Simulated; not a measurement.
Single-point calculation of Hf₅Ta

- system: Hf₅Ta (slab, 6 atoms in the cell)
- method: DFT, PBEsol, plane waves, PAW, no spin polarisation

The run did not end well. Figures and captions count atoms from 1; the log counts them from 0 in places.

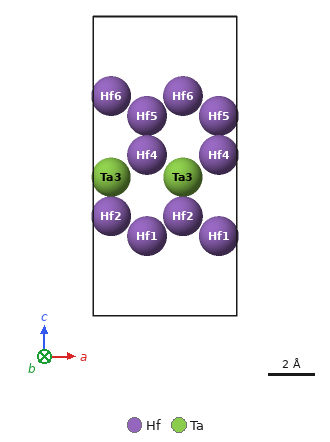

Figure 1. The input geometry (spheres-only view of the 2 × 1 repeat of the cell, with the vacuum cut short, along the b axis; atoms are numbered from 1 in the order of the input). An atom can appear more than once, as a periodic image.

**What the run reported**

- outcome: not converged
- hardware: 2 threads of AMD EPYC (Zen 5), 32 GiB of memory available, shared host
- wall time: 14 s (CPU time 28 s)
- peak memory: 0.95 GiB

**What went wrong**

This input holds a deliberate fault: too few SCF iterations. The cap is below what the field needs. The run did not converge: “did not converge after 5 iterations: dr2 = 1.64e-4 (threshold 1.00e-7), under the density mixer `msr1`, which `scf.mixing.algorithm: auto` chose by the deck's other keys (type `scf.mixing.algorithm: msr1` to keep it) …” Its last values are not results.

**Input**
```yaml
crystal:
  lattice:
    - [3.1588656729, 0.0, 0.0]
    - [0.0, 4.9986711415, 0.0]
    - [0.0, 0.0, 22.3832]
  atoms:
    - { symbol: Hf, position: [0.75, 0.75, 0.3623767524] }
    - { symbol: Hf, position: [0.25, 0.25, 0.4013869577] }
    - { symbol: Ta, position: [0.25, 0.75, 0.4781961931] }
    - { symbol: Hf, position: [0.75, 0.25, 0.5218038067] }
    - { symbol: Hf, position: [0.75, 0.75, 0.5986130559] }
    - { symbol: Hf, position: [0.25, 0.25, 0.6376232342] }
kpoints:
  mp_grid: { grid: [10, 7, 1] }
scf:
  occupations: { method: fermi_dirac, width: 0.05 }
  max_iter: 5
hamiltonian:
  xc: pbesol
  pseudopotentials: { kind: paw }
output:
  forces: true
  stress: true
  eigenvalues: true
efield:
  axis: 3
  amplitude: 0
  dipole_correction: true
```

Launch command:
```bash
dft run input.yaml --threads 2 --pin off --max-ram 4096MiB --backend cpu --events-out ev --progress --plain --runs-dir out
```

**The program's output**
```
Engine: dft, x86_64-unknown-linux-gnu
Pseudopotentials: kind: paw
Pseudopotential: Hf, paw, valence charge 26, recommended cutoff 420 eV (normal), Hf.paw
Pseudopotential: Ta, paw, valence charge 13, recommended cutoff 420 eV (normal), Ta.paw
Functional definition: PBEsol
  exchange = pbesol_x
  correlation = pbesol_c
Crystal: 6 atoms, lattice volume = 353.434 Å³
Basis set: ecut = 420 eV, 6937 PW (Γ), exchange–correlation on 48×72×300 points (8 copies of the dense FFT grid, shifted against one another)
Bands: 86, of which v1, the nominal top of the filled ones, is band 72 counted from 1 (71 counted from 0)
Symmetry: 4 space group operations
Space group: Pmm2 (ITA 25), of the structure as read, at distance tolerance 7.1e-5 Å
k-points: 24 of 70
Non-local potential: Hf, projectors of the file, l = 0: 3, l = 1: 2, l = 2: 2, l = 3: 3
Non-local potential: Ta, projectors of the file, l = 0: 3, l = 1: 2, l = 2: 2, l = 3: 1
PAW form: soft (Blöchl's): semilocal exchange-correlation on the pseudo side does not see the compensation charge
PAW frozen core: Hf, regenerated for the run's functional, and the local potential with it (the file was generated under x = pbe(κ = 0.804, μ = 0.2195149727645171), c = pbe(β = 0.06672455060314922))
PAW frozen core: Ta, regenerated for the run's functional, and the local potential with it (the file was generated under x = pbe(κ = 0.804, μ = 0.2195149727645171), c = pbe(β = 0.06672455060314922))
PAW one-centre angular grid: Hf, 590 points (default); XC on 64 Gauss nodes
PAW one-centre angular grid: Ta, 590 points (default); XC on 64 Gauss nodes
Initial density: superposition of atomic densities (neutral atoms: chi_scale 0, normalization atom), corrected by the library's trained network
Initial wavefunctions: pseudopotential atomic-orbital guess
Functional: x = pbesol(κ = 0.804, μ = 0.12345679012345678), c = pbesol(β = 0.046)
SCF iter   1: F=—  HF=-87792.130724 eV  |F-HF|=—  |Δ(HF+E_count)|=         —  Δρ=4.74e-3  dr2=7.24e-1  ethr=1.77e-3  p=-0.007 e·Å  D=-3.42e-3 V/Å  ΔV_dip=0.08 eV  dr2_dipole=2.70e-1  V_vac-E_F(+/−)=4.15/4.08 eV  ⟨swp⟩=6.7  Hψ=7027  notcnv=0  defer=7
efield: sawtooth ramp at fractional position 0.9500 (placed from the atoms, in the widest stretch of the axis that holds none; the zero of the levels goes with the place), width 0.1000; the density the first Hamiltonian is built on has a dipole p = -0.007 e·Å; the dipole correction subtracts the counter field D = -3.42e-3 V/Å, which shifts the + side's vacuum level by +0.08 eV against the − side's; the planar-averaged density in the ramp window peaks in size at 9.2e-5 e/Å³
preconditioner: auto → LDOS  [metal: Δε(μ)=0.006 eV  Ē_g=17.045 eV  σ=0.050 eV  W_gap=0.03  n_scr=64 (ndim 8)  ℏωp=22.6 eV  f_vac=0.572  D(μ)=9.53/eV (n_scr^D=54)  β→1.0]
SCF iter   2: F=—  HF=-87792.102659 eV  |F-HF|=—  |Δ(HF+E_count)|=   2.81e-2  Δρ=1.87e-3  dr2=2.09e-2  ethr=5.06e-4  p=-0.005 e·Å  D=-2.61e-3 V/Å  ΔV_dip=0.06 eV  dr2_dipole=2.69e-4  V_vac-E_F(+/−)=4.07/4.02 eV  ⟨swp⟩=2.0  Hψ=2714  notcnv=0  defer=44
SCF iter   3: F=—  HF=-87792.100978 eV  |F-HF|=—  |Δ(HF+E_count)|=   1.68e-3  Δρ=1.11e-3  dr2=1.05e-2  ethr=1.46e-5  p=-0.004 e·Å  D=-2.06e-3 V/Å  ΔV_dip=0.05 eV  dr2_dipole=3.68e-4  V_vac-E_F(+/−)=4.05/4.00 eV  ⟨swp⟩=9.8  Hψ=15322  notcnv=0
SCF iter   4: F=—  HF=-87792.098503 eV  |F-HF|=—  |Δ(HF+E_count)|=   2.48e-3  Δρ=3.26e-4  dr2=1.47e-3  ethr=7.34e-6  p=-0.004 e·Å  D=-2.06e-3 V/Å  ΔV_dip=0.05 eV  dr2_dipole=2.56e-4  V_vac-E_F(+/−)=4.03/3.98 eV  ⟨swp⟩=6.4  Hψ=12878  notcnv=0
SCF iter   5: F=—  HF=-87792.098386 eV  |F-HF|=—  |Δ(HF+E_count)|=   1.17e-4  Δρ=1.52e-4  dr2=1.64e-4  ethr=1.03e-6  p=-0.004 e·Å  D=-1.84e-3 V/Å  ΔV_dip=0.04 eV  dr2_dipole=2.56e-5  V_vac-E_F(+/−)=4.00/3.96 eV  ⟨swp⟩=5.7  Hψ=11334  notcnv=0
```

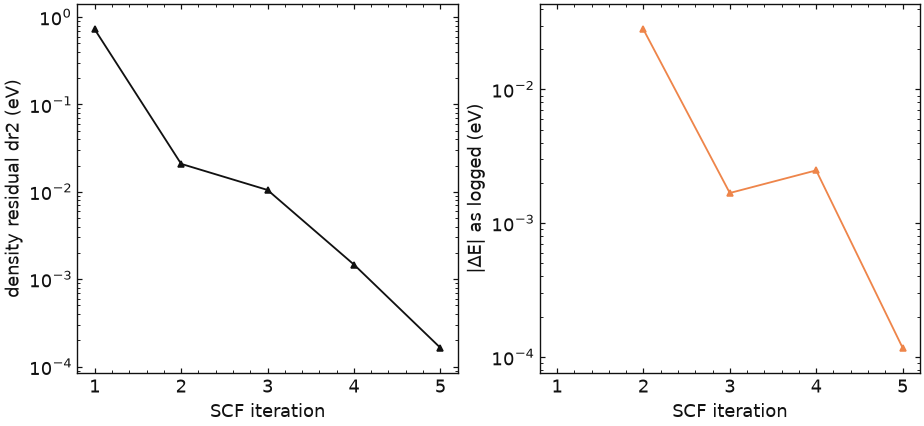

Figure 2. Convergence of the self-consistent field: density residual dr2 and size of the energy change against the SCF iteration. The residual is still falling at the last step (down to 1.5 × 10⁻⁴), so the run was stopped before it got there.

```
Error: did not converge after 5 iterations: dr2 = 1.64e-4 (threshold 1.00e-7), under the density mixer `msr1`, which `scf.mixing.algorithm: auto` chose by the deck's other keys (type `scf.mixing.algorithm: msr1` to keep it); raise `scf.max_iter`, which need not help a stalled SCF, or adjust the mixing (`scf.mixing`) or, under a smearing, its width (`scf.occupations.width`, in either direction: another width is another result); this SCF holds its density and magnetisation to the symmetry operations that it keeps, and cannot end on a state that breaks one of them: if the state sought breaks one, re-run with `crystal.symmetry.detect: false`, without `crystal.symmetry.time_reversal: true`, on a non-collinear deck whose state breaks time reversal, with `crystal.symmetry.time_reversal: false` beside it (there exact exchange or a DFT+U term alone can polarise the run; a magnetic state wants starting moments), where the deck allows it (that run may end on another state, and need not converge either); this run sums exchange and correlation on more points than the dense box has (`basis.xc_grid`), where a deck that converges on the dense box may not converge: try another level (where the key is left out runs that use forces, runs that use the stress, dielectric runs by a finite field, finite-displacement phonons, runs of phonons.displacement_patterns under a GGA or a meta-GGA, phonons by method: dfpt, dielectric runs by the response, runs on support functions, runs on PAW files under a meta-GGA or a hybrid on one, runs at kind: all_electron or under a hybrid on a GGA, runs under a text's formulas of a gradient, and runs on PAW files that evaluate rPW86 or Becke's exchange or LYP's correlation can take a finer level, which can go by the root key accuracy; a number is taken as typed), or, where it is served, `1`, the dense box, on which forces and the stress change with where the atoms sit on the grid; a lower level also moves a field's Born charges, by the response (dielectric, § Limitations, in the input reference) or by a finite field; under a meta-GGA, try another mixer (`scf.mixing.algorithm: anderson` or `broyden`); mind that the stability of the state on which such a run converges can go unchecked at the default of `scf.lower_state_search`; see `basis.xc_grid`, Limitations — the other mixer that `auto` picks from is left to try (`scf.mixing.algorithm: broyden`); it can need more iterations, either can converge an SCF that the other leaves open, and the two can end on different states; the input reference at `scf.mixing.algorithm` says more, and from which start to try it
```
